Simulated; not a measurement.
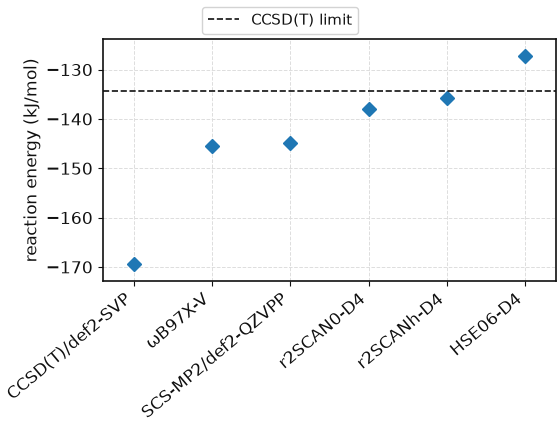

Electronic reaction energy of CH₆BClSn ([BH2][SnH2][CH2]Cl) + SiH₄O (O[SiH3]) → BSiH₅O (BO[SiH3]) + CH₅ClSn (Cl[CH2][SnH3]) (SMILES in brackets) at several levels (functionals in def2-TZVPP unless a basis is named), isolated molecules at PBE0-D4 triple-zeta geometries, minima by their frequencies, no zero-point or thermal terms. The line is frozen-core CCSD(T) at the basis limit (MP2 extrapolated from triple and quadruple zeta, plus CCSD(T) less MP2 in a smaller set). The distance of CCSD(T)/def2-SVP and SCS-MP2/def2-QZVPP to the limit includes basis error. Core potentials past Kr. The limit lies 7.5 kJ/mol from CCSD(T)/def2-TZVPP, so the line itself is uncertain by a part of that.

Q: What do zero-point energy and temperature add?

A: Zero-point change −6.1 kJ/mol; at 298.15 K and 1 bar the CCSD(T) limit plus thermal terms gives an enthalpy of reaction of −139.8 and a free energy of −144.6 kJ/mol (harmonic PBE0-D4 modes, ideal gas).

Q: Give the values.

A:
```
             level  kJ/mol  less CCSD(T) limit
  CCSD(T)/def2-SVP  −169.5               −35.1
           ωB97X-V  −145.5               −11.1
SCS-MP2/def2-QZVPP  −144.8               −10.4
        r2SCAN0-D4  −138.0                −3.6
        r2SCANh-D4  −135.7                −1.3
          HSE06-D4  −127.2                 7.2
     CCSD(T) limit  −134.4                 0.0
```

Known limits of this run: outer-core shells are correlated without core-valence functions, which makes the correlated values less sure; spin-orbit coupling is left out, and with Sn it can shift these values; one conformer of each flexible molecule.
